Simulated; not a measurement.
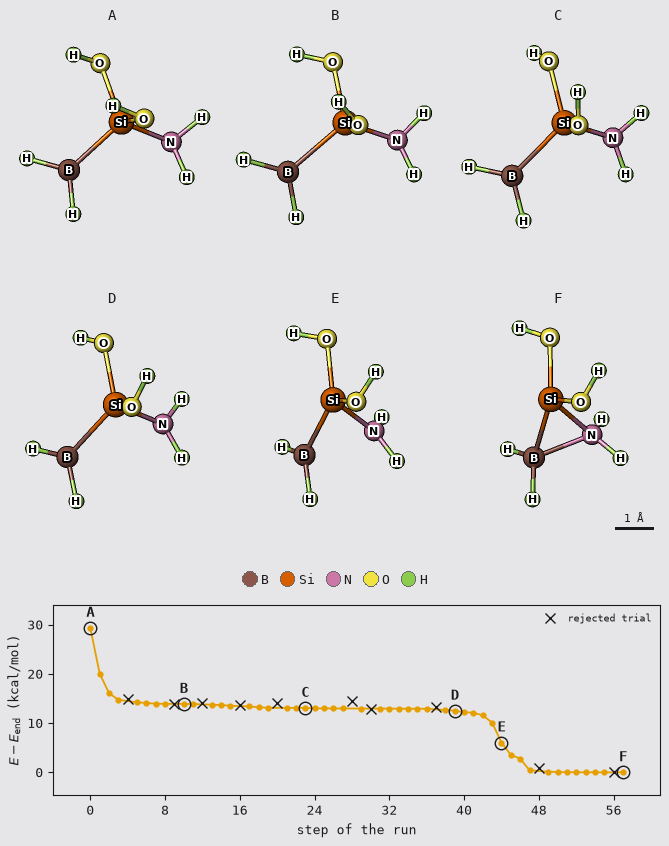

Frames of a relaxation of BSiNH₆O₂ (coarse preliminary run), marked on the history of the run. A ball-and-stick model, seen at a tilt.

The start comes from a force field.

Level of theory: RKS PBE-D4/def2-SVP.

Input file:
```yaml
crystal:
  periodic: [false, false, false]
  atoms:
    - {symbol: B, position_ang: [-0.836300, 1.386800, 0.008500]}
    - {symbol: Si, position_ang: [0.034600, -0.279300, -0.032400]}
    - {symbol: N, position_ang: [0.469600, -0.721800, 1.623700]}
    - {symbol: O, position_ang: [1.524300, -0.143000, -1.005400]}
    - {symbol: O, position_ang: [-0.999000, -1.490400, -0.691800]}
    - {symbol: H, position_ang: [-0.335300, 2.407500, 0.409100]}
    - {symbol: H, position_ang: [-1.967000, 1.512200, -0.397300]}
    - {symbol: H, position_ang: [1.225100, 0.012200, 1.957600]}
    - {symbol: H, position_ang: [1.026100, -1.610000, 1.616300]}
    - {symbol: H, position_ang: [1.119300, 0.059900, -1.886400]}
    - {symbol: H, position_ang: [-1.196100, -1.191100, -1.581300]}
basis:
  gaussian: {orbitals: def2-SVP}
hamiltonian: {xc: pbe, dispersion: d4}
relax: {f_tol: 0.03, max_steps: 200}
```

Launched with:
```bash
dft run in.yaml --threads 4 --pin off --events-out ev --progress --plain --max-ram 10444MiB
```

Describe the path.

Answer. The energy falls by 29.4 kcal/mol in 47 accepted moves (57 points after the start). Largest force component: 2.3 eV/Å at the start, 0.0047 eV/Å at the end. The line search rejected the trial steps at points 4, 9, 12, 16, 20, 28, 30, 37 and more of the run, counted from 0. The forces were under the threshold at step 10 (counted from 0), but the run went on from there. The largest move after the best rigid fit is that of H9, 1.46 Å. Largest moves by element: H 1.46 Å, N 0.82 Å, Si 0.78 Å, O 0.73 Å, B 0.65 Å. Near-neighbour distances that change, for instance: B1–N3 2.960 → 1.654 Å, Si2–N3 1.769 → 1.917 Å, Si2–O4 1.785 → 1.673 Å, N3–H8 1.105 → 1.027 Å. Bond angles that change, for instance: B1–Si2–N3 108.4° → 50.6°, B1–Si2–O4 109.3° → 125.7°, B1–Si2–O5 110.7° → 126.9°. Cost: 49 s on 4 threads of Intel Xeon Platinum 8488C, with other jobs on the host. From step 0 to 10: H atoms move most (0.55 Å), energy −15.5 kcal/mol. From step 10 to 23: H7 moves most (0.57 Å), energy −0.82 kcal/mol. From step 23 to 39: H7 moves most (0.56 Å), energy −0.56 kcal/mol. From step 39 to 44: H atoms move most (0.83 Å), energy −6.45 kcal/mol. From step 44 to 57: B1 moves most (0.21 Å), energy −6.06 kcal/mol.

```csv
step,"E − E(0), kcal/mol","largest force component, eV/Å",note
0,0.00,2.3027,
1,-9.28,1.4406,
2,-13.26,1.0958,
3,-14.61,0.4342,
4,-14.47,0.5344,rejected
5,-15.14,0.1892,
6,-15.26,0.2530,
7,-15.40,0.1012,
8,-15.43,0.0836,
9,-15.43,0.4360,rejected
10,-15.47,0.0237,
12,-15.21,0.6502,rejected
15,-15.83,0.2148,
17,-15.97,0.1230,
20,-15.36,0.5270,rejected
22,-16.27,0.2691,
25,-16.35,0.0553,
27,-16.38,0.0312,
30,-16.39,0.0732,rejected
32,-16.41,0.0843,
35,-16.44,0.1832,
37,-16.00,0.4122,rejected
40,-17.13,0.3869,
42,-17.77,1.0164,
45,-25.80,0.9816,
47,-28.93,0.3541,
50,-29.30,0.0386,
52,-29.35,0.1324,
55,-29.36,0.0468,
57,-29.36,0.0047,
```
